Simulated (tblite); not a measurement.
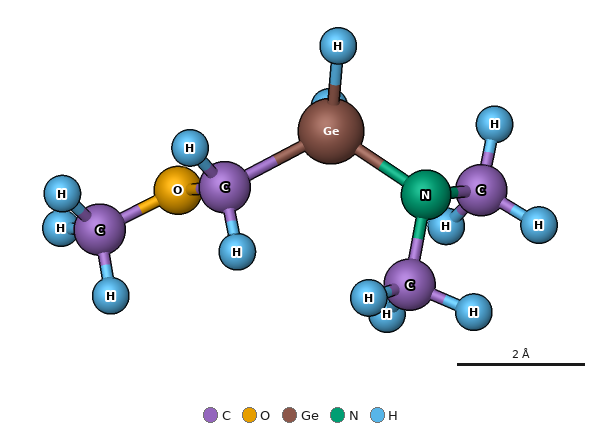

Figure 1. The structure as given in the input (ball-and-stick view, seen at a tilt). Sticks mark near contacts.

**Geometry relaxation of C4H13GeNO (part 1 of 3)**

System: C4H13GeNO.
Method: GFN2-xTB geometry optimisation, gas phase (tblite 0.8.0).

It belongs to a series of runs on one base structure; here: H on Ge replaced by CH2OCH3.

The input:
```
{"job": {"kind": "relax", "xc": "GFN2-xTB", "basis": "xTB"}, "charge": 0, "multiplicity": 1}
C      3.341100    -0.410500     0.016800
O      2.116300     0.127200     0.433000
C      1.312800     0.495300    -0.624200
Ge    -0.340200     1.223400     0.101000
N     -1.871600     0.335700    -0.416400
C     -1.633000    -0.977800    -1.008500
C     -2.679400     0.074900     0.760200
H      3.893900     0.354700    -0.583200
H      3.141900    -1.340300    -0.534000
H      4.007100    -0.644300     0.882800
H      1.823000     1.311400    -1.211500
H      1.082400    -0.374800    -1.288800
H     -0.486200     2.733800    -0.248100
H     -0.225600     1.165400     1.663300
H     -1.038000    -0.932900    -1.926000
H     -2.662900    -1.349500    -1.258200
H     -1.224700    -1.690400    -0.244600
H     -2.084300    -0.693600     1.327800
H     -2.863800     0.988800     1.354500
H     -3.613700    -0.385800     0.391300
```

The first line tells a small driver script what to run in tblite; the rest is the geometry in Å.

Machine: 1 CPU thread, shared host.

Launch command:
```bash
OMP_NUM_THREADS=1 python <driver script> task.json out
```

Output:
```
step      E/eV     max force
  0    -654.61002    1.733
  1    -654.77639    0.982
  2    -654.86412    0.709
  3    -654.90327    0.594
  4    -654.94093    0.501
  5    -654.96449    0.358
  6    -654.99126    0.516
  7    -655.01633    0.431
  8    -655.03939    0.322
  9    -655.05623    0.286
 10    -655.07064    0.282
 11    -655.08420    0.287
 12    -655.09653    0.350
 13    -655.10588    0.274
 14    -655.11188    0.191
 15    -655.11611    0.125
 16    -655.11983    0.204
 17    -655.12309    0.205
 18    -655.12554    0.115
 19    -655.12738    0.096
 20    -655.12919    0.103
 21    -655.13118    0.160
 22    -655.13300    0.144
 23    -655.13429    0.084
 24    -655.13508    0.053
 25    -655.13565    0.062
 26    -655.13621    0.063
 27    -655.13687    0.083
 28    -655.13778    0.104
 29    -655.13899    0.096
 30    -655.14024    0.085
 31    -655.14121    0.061
 32    -655.14187    0.054
 33    -655.14240    0.061
 34    -655.14294    0.052
 35    -655.14349    0.055
 36    -655.14408    0.064
 37    -655.14485    0.078
 38    -655.14594    0.090
 39    -655.14730    0.103
 40    -655.14874    0.107
 41    -655.15019    0.089
 42    -655.15193    0.116
 43    -655.15445    0.128
 44    -655.15709    0.114
 45    -655.15837    0.101
 46    -655.15894    0.092
 47    -655.16000    0.083
 48    -655.16106    0.072
 49    -655.16227    0.053
 50    -655.16279    0.058
 51    -655.16345    0.066
 52    -655.16400    0.061
 53    -655.16471    0.050
 54    -655.16505    0.035
 55    -655.16530    0.035
 56    -655.16565    0.044
 57    -655.16619    0.063
 58    -655.16693    0.080
 59    -655.16775    0.064
 60    -655.16849    0.060
 61    -655.16918    0.063
 62    -655.16982    0.057
 63    -655.17059    0.065
 64    -655.17127    0.064
 65    -655.17192    0.062
 66    -655.17266    0.072
 67    -655.17358    0.065
 68    -655.17472    0.075
 69    -655.17617    0.097
 70    -655.17773    0.114
 71    -655.17901    0.072
 72    -655.18004    0.091
 73    -655.18112    0.075
 74    -655.18250    0.085
 75    -655.18405    0.106
 76    -655.18676    0.121
 77    -655.18926    0.128
 78    -655.18597    0.284
 79    -655.19280    0.101
 80    -655.19407    0.069
 81    -655.19594    0.079
 82    -655.19693    0.084
 83    -655.19802    0.067
 84    -655.19880    0.070
 85    -655.19979    0.074
 86    -655.20077    0.070
 87    -655.20205    0.089
 88    -655.20348    0.087
 89    -655.20436    0.142
 90    -655.20507    0.130
 91    -655.20659    0.080
 92    -655.20766    0.079
 93    -655.20922    0.110
 94    -655.21048    0.096
 95    -655.21190    0.092
 96    -655.21320    0.072
 97    -655.21275    0.141
 98    -655.21503    0.082
 99    -655.21594    0.109
100    -655.21769    0.139
101    -655.21925    0.110
102    -655.22175    0.131
103    -655.22549    0.263
104    -655.22890    0.168
105    -655.23152    0.166
106    -655.23372    0.120
107    -655.23626    0.110
108    -655.23841    0.124
109    -655.24098    0.141
110    -655.24313    0.117
111    -655.24556    0.135
112    -655.24847    0.134
113    -655.25259    0.138
114    -655.25573    0.118
115    -655.25827    0.138
116    -655.26037    0.136
117    -655.26151    0.209
118    -655.26449    0.164
119    -655.26726    0.084
120    -655.27071    0.075
121    -655.27240    0.084
122    -655.27415    0.096
123    -655.27563    0.086
124    -655.27687    0.067
125    -655.27776    0.061
126    -655.27835    0.057
127    -655.27873    0.041
128    -655.27910    0.036
129    -655.27950    0.036
130    -655.27987    0.041
131    -655.28018    0.041
132    -655.28047    0.036
133    -655.28077    0.045
134    -655.28112    0.049
135    -655.28147    0.046
136    -655.28178    0.037
137    -655.28208    0.037
138    -655.28239    0.038
139    -655.28278    0.045
140    -655.28328    0.048
141    -655.28383    0.050
142    -655.28423    0.033
143    -655.28444    0.026
144    -655.28458    0.024
145    -655.28471    0.024
146    -655.28481    0.024
147    -655.28490    0.019
148    -655.28496    0.016
149    -655.28503    0.015
150    -655.28510    0.021
151    -655.28520    0.026
152    -655.28533    0.027
153    -655.28551    0.030
154    -655.28571    0.031
155    -655.28594    0.031
156    -655.28616    0.029
157    -655.28639    0.031
158    -655.28662    0.032
159    -655.28683    0.033
160    -655.28703    0.032
161    -655.28723    0.031
162    -655.28744    0.030
163    -655.28766    0.030
164    -655.28793    0.035
165    -655.28827    0.043
166    -655.28867    0.047
167    -655.28902    0.035
168    -655.28927    0.028
169    -655.28943    0.028
170    -655.28956    0.028
171    -655.28967    0.021
172    -655.28976    0.021
173    -655.28982    0.016
174    -655.28987    0.014
175    -655.28991    0.012
176    -655.28994    0.012
177    -655.28996    0.012
178    -655.28999    0.014
179    -655.29003    0.015
180    -655.29007    0.014
181    -655.29013    0.017
182    -655.29018    0.020
183    -655.29024    0.023
184    -655.29030    0.019
185    -655.29035    0.018
186    -655.29040    0.013
187    -655.29044    0.013
188    -655.29048    0.012
189    -655.29052    0.009
```

Trajectory as extended XYZ (Å, eV, eV/Å), 24 of the 190 frames kept, from step=0 to step=189:
```
20
Properties=species:S:1:pos:R:3:forces:R:3 step=0 energy=-654.61002
C     3.3411   -0.4105    0.0168    0.7980   0.2020   0.2030
O     2.1163    0.1272    0.4330    0.3490  -0.2640   1.1290
C     1.3128    0.4953   -0.6242    0.2360   0.3220  -1.4290
Ge   -0.3402    1.2234    0.1010    0.0590   1.3040   1.1400
N    -1.8716    0.3357   -0.4164    0.2610  -0.2290  -0.2470
C    -1.6330   -0.9778   -1.0085   -1.1110  -0.2750   0.1230
C    -2.6794    0.0749    0.7602    0.1370  -0.5610   0.0570
H     3.8939    0.3547   -0.5832   -0.3180  -0.6370  -0.0260
H     3.1419   -1.3403   -0.5340    0.3460   0.1870  -0.2120
H     4.0071   -0.6443    0.8828   -0.8300   0.1750  -0.3560
H     1.8230    1.3114   -1.2115   -0.2680  -0.7420  -0.0010
H     1.0824   -0.3748   -1.2888    0.4140   0.4780   0.1090
H    -0.4862    2.7338   -0.2481   -0.0830  -0.5450   0.0620
H    -0.2256    1.1654    1.6633   -0.0180   0.0310  -0.6230
H    -1.0380   -0.9329   -1.9260   -0.0800   0.0260   0.3650
H    -2.6629   -1.3495   -1.2582    0.8540  -0.0380  -0.1320
H    -1.2247   -1.6904   -0.2446    0.0430   0.2920  -0.7150
H    -2.0843   -0.6936    1.3278   -0.9940   0.5550   0.3810
H    -2.8638    0.9888    1.3545    0.0710  -0.5780  -0.3700
H    -3.6137   -0.3858    0.3913    0.1340   0.2970   0.5440
20
Properties=species:S:1:pos:R:3:forces:R:3 step=8 energy=-655.03939
C     3.3522   -0.4117    0.0218    0.0920  -0.0140  -0.0370
O     2.1297    0.1321    0.4442    0.1030  -0.0340  -0.1170
C     1.3413    0.5300   -0.6497    0.0180  -0.0480  -0.1910
Ge   -0.3171    1.2608    0.1406   -0.0760   0.1920   0.2470
N    -1.8370    0.2884   -0.3544   -0.0880  -0.2280   0.0870
C    -1.6460   -0.9853   -1.0330    0.0530  -0.1290   0.0660
C    -2.7008    0.0513    0.7937   -0.0810   0.0110   0.0670
H     3.8906    0.2996   -0.6226    0.0770   0.0430   0.2170
H     3.2195   -1.3257   -0.5789   -0.1260  -0.0070   0.1950
H     3.9181   -0.6328    0.9270    0.0560   0.0070  -0.1530
H     1.8740    1.2518   -1.2782    0.0710   0.1900   0.0470
H     1.1466   -0.3307   -1.2947   -0.1110  -0.1810  -0.1100
H    -0.5462    2.7165   -0.2520   -0.0740  -0.2170   0.0220
H    -0.1998    1.1926    1.6564    0.0800   0.0670  -0.2010
H    -1.0229   -0.8919   -1.9253   -0.0910   0.1730   0.1180
H    -2.6236   -1.3832   -1.3345    0.1410   0.1210  -0.0100
H    -1.1855   -1.7180   -0.3552   -0.0020  -0.1340  -0.1340
H    -2.2646   -0.6734    1.5021   -0.0740   0.1030  -0.0530
H    -2.8707    0.9909    1.3192   -0.0250  -0.0120  -0.0320
H    -3.6629   -0.3507    0.4607    0.0570   0.0990  -0.0280
20
Properties=species:S:1:pos:R:3:forces:R:3 step=16 energy=-655.11983
C     3.3667   -0.4127    0.0219    0.0330  -0.0310   0.0120
O     2.1346    0.1408    0.4048    0.0760  -0.0230  -0.0090
C     1.3512    0.5333   -0.7007    0.0290  -0.0180   0.0320
Ge   -0.3050    1.2349    0.1465   -0.0850   0.0930   0.1600
N    -1.8020    0.2151   -0.2643   -0.0490  -0.0710   0.0220
C    -1.6271   -1.0083   -1.0227    0.0230  -0.0290  -0.0420
C    -2.7388    0.0523    0.8321   -0.0250   0.0110   0.0410
H     3.9487    0.2952   -0.5851   -0.0570  -0.0410   0.0030
H     3.2201   -1.3392   -0.5507    0.0260   0.0520  -0.0150
H     3.9209   -0.6369    0.9314   -0.0440   0.0000   0.0360
H     1.8909    1.2746   -1.3012   -0.0430   0.0760  -0.0380
H     1.1456   -0.3284   -1.3472    0.0310  -0.0170  -0.0500
H    -0.6361    2.6580   -0.2620   -0.0320  -0.0710  -0.0450
H    -0.1259    1.2425    1.6460    0.0970   0.0110  -0.0430
H    -1.0161   -0.7879   -1.8963    0.0280  -0.0380  -0.0350
H    -2.5958   -1.3691   -1.3785   -0.0290   0.0560   0.0540
H    -1.1539   -1.8205   -0.4530   -0.0480   0.0260   0.0190
H    -2.3858   -0.6490    1.5999   -0.0070  -0.0320  -0.0250
H    -2.8937    1.0214    1.3041    0.0040   0.0380   0.0060
H    -3.7038   -0.3055    0.4624    0.0740   0.0090  -0.0820
20
Properties=species:S:1:pos:R:3:forces:R:3 step=25 energy=-655.13565
C     3.3726   -0.4171    0.0235    0.0000   0.0010  -0.0020
O     2.1407    0.1447    0.3928    0.0190  -0.0080  -0.0010
C     1.3515    0.5410   -0.7083    0.0210   0.0060   0.0280
Ge   -0.2965    1.2271    0.1681   -0.0280   0.0310   0.0280
N    -1.7777    0.1961   -0.2327    0.0080  -0.0180   0.0140
C    -1.6274   -1.0127   -1.0164    0.0040  -0.0190  -0.0050
C    -2.7457    0.0498    0.8356   -0.0090   0.0040  -0.0050
H     3.9621    0.2872   -0.5771    0.0060  -0.0040   0.0070
H     3.2352   -1.3414   -0.5539   -0.0200   0.0270   0.0020
H     3.9041   -0.6432    0.9462    0.0040   0.0000  -0.0060
H     1.8611    1.3113   -1.2993    0.0590   0.0050  -0.0180
H     1.1652   -0.3151   -1.3681   -0.0080   0.0180  -0.0400
H    -0.6854    2.6169   -0.2919    0.0200   0.0020   0.0240
H    -0.0421    1.2690    1.6560    0.0060   0.0160  -0.0500
H    -1.0148   -0.7943   -1.8902    0.0150  -0.0160   0.0060
H    -2.6091   -1.3361   -1.3692   -0.0310  -0.0090   0.0040
H    -1.1736   -1.8440   -0.4620   -0.0330  -0.0230   0.0240
H    -2.4311   -0.6602    1.6118   -0.0140  -0.0210  -0.0210
H    -2.8969    1.0238    1.3003   -0.0080  -0.0040   0.0120
H    -3.6973   -0.2919    0.4221   -0.0120   0.0090  -0.0020
20
Properties=species:S:1:pos:R:3:forces:R:3 step=33 energy=-655.14240
C     3.3755   -0.4161    0.0228   -0.0250   0.0010  -0.0100
O     2.1436    0.1497    0.3870    0.0080  -0.0150   0.0070
C     1.3665    0.5658   -0.7161    0.0390  -0.0180   0.0160
Ge   -0.2885    1.2303    0.1655    0.0040   0.0270   0.0170
N    -1.7618    0.1803   -0.2160   -0.0060  -0.0050   0.0000
C    -1.6387   -1.0303   -1.0011    0.0080  -0.0170   0.0010
C    -2.7545    0.0430    0.8302   -0.0020   0.0100   0.0040
H     3.9755    0.2877   -0.5695   -0.0170  -0.0070   0.0220
H     3.2284   -1.3322   -0.5649    0.0280   0.0090   0.0150
H     3.9000   -0.6519    0.9482   -0.0200  -0.0100  -0.0430
H     1.8994    1.3324   -1.2910   -0.0190   0.0550  -0.0170
H     1.1759   -0.2760   -1.3925    0.0180  -0.0230  -0.0270
H    -0.6928    2.6177   -0.2866   -0.0110   0.0070  -0.0080
H     0.0091    1.3001    1.6430   -0.0370  -0.0210  -0.0100
H    -1.0096   -0.8388   -1.8691    0.0250  -0.0020   0.0220
H    -2.6295   -1.3185   -1.3613   -0.0070  -0.0090  -0.0270
H    -1.2265   -1.8780   -0.4391   -0.0040  -0.0140   0.0220
H    -2.4727   -0.6921    1.5951   -0.0050   0.0020   0.0050
H    -2.8991    1.0099    1.3103    0.0240   0.0070   0.0210
H    -3.7053   -0.2721    0.3921    0.0000   0.0240  -0.0070
20
Properties=species:S:1:pos:R:3:forces:R:3 step=41 energy=-655.15019
C     3.3738   -0.4206    0.0138   -0.0120   0.0110  -0.0010
O     2.1388    0.1439    0.3719    0.0190  -0.0070   0.0110
C     1.3825    0.5967   -0.7323    0.0410  -0.0390   0.0150
Ge   -0.2875    1.2338    0.1505    0.0150  -0.0350   0.0080
N    -1.7399    0.1535   -0.1958   -0.0740   0.0110  -0.0230
C    -1.6453   -1.0637   -0.9745    0.0260   0.0080   0.0210
C    -2.7586    0.0491    0.8284   -0.0090  -0.0180   0.0200
H     3.9790    0.2998   -0.5520    0.0170  -0.0500   0.0020
H     3.2398   -1.3291   -0.5896   -0.0170   0.0630  -0.0260
H     3.8882   -0.6833    0.9379   -0.0390   0.0450  -0.0120
H     1.9121    1.3934   -1.2718    0.0120   0.0050   0.0440
H     1.2292   -0.2263   -1.4412   -0.0780   0.0200  -0.0370
H    -0.7140    2.6236   -0.2919   -0.0020  -0.0540  -0.0180
H     0.0039    1.3043    1.6277   -0.0070  -0.0010   0.0160
H    -0.9599   -0.9055   -1.8062    0.0000  -0.0460   0.0260
H    -2.6318   -1.3081   -1.3851    0.0720   0.0380   0.0040
H    -1.3069   -1.9257   -0.3835   -0.0020   0.0100  -0.0260
H    -2.5310   -0.7251    1.5728    0.0010  -0.0100   0.0020
H    -2.8615    1.0024    1.3463    0.0340   0.0090  -0.0500
H    -3.7160   -0.2024    0.3619    0.0030   0.0420   0.0240
```

The GFN2-xTB geometry optimisation behind this (20 atoms in its input) took 1.4 s of wall time on one thread of Arm Neoverse V1, with a peak memory of 0.18 GiB. The machine was shared with other jobs.
